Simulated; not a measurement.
# The crystal structure of Ta₂CN

Ta₂CN (space group P4/mmm, No. 123), with a = 3.115 Å and c = 4.411 Å. This is the relaxed structure, by PBEsol.

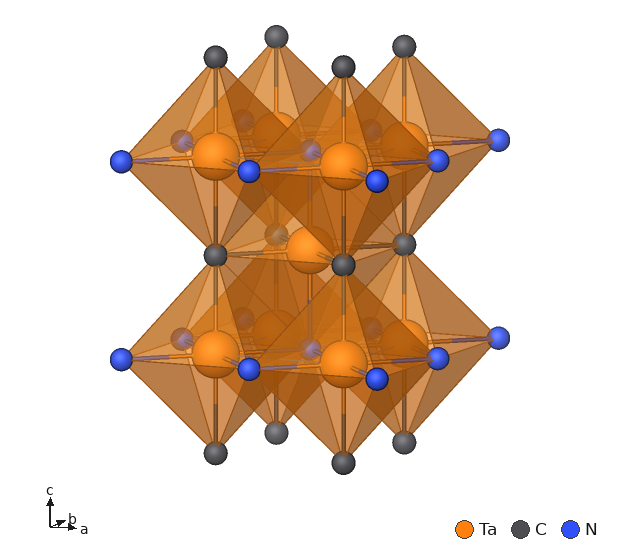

The Ta atoms sit inside the shaded polyhedra. Thin lines mark the conventional cell. Atoms beyond the cell are drawn where they complete the neighbours of those inside.

Of the 2 Ta atoms in the cell, 1 has four N and two C neighbours, 2.20–2.21 Å away, at the corners of a regular octahedron. The other 1 has four C and two N neighbours, 2.20–2.21 Å away, at the corners of a regular octahedron. Each C is bound to six Ta. Each N is bound to six Ta. The bonds link all atoms into one three-dimensional net.

The conventional cell holds 1 formula unit in 42.8 Å³, which makes a density of 15.05 g/cm³. The structure was constructed for the calculation and doesn't come from an experiment.

The run (cell relaxation, PBEsol, Ta2CN, 8 atoms, k-mesh 10×10×10, cutoff 420 eV) took 38 s on 4 threads of Arm Neoverse V2, shared host.
